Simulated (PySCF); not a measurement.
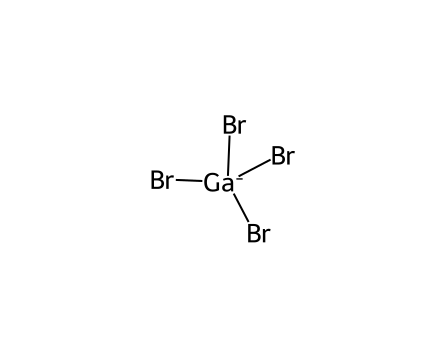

The picture comes from a calculation with PySCF.

2D structure. Charge −1, singlet.

Write the SMILES.

Answer. [Br][Ga-]([Br])([Br])[Br]

What is the molecular formula?

Answer. GaBr4, charge -1.

Cost: the PBE0-D3(BJ)/def2-SVP geometry optimisation behind this (5 atoms in its input) took 2.3 min of wall time on one thread (processor not recorded).
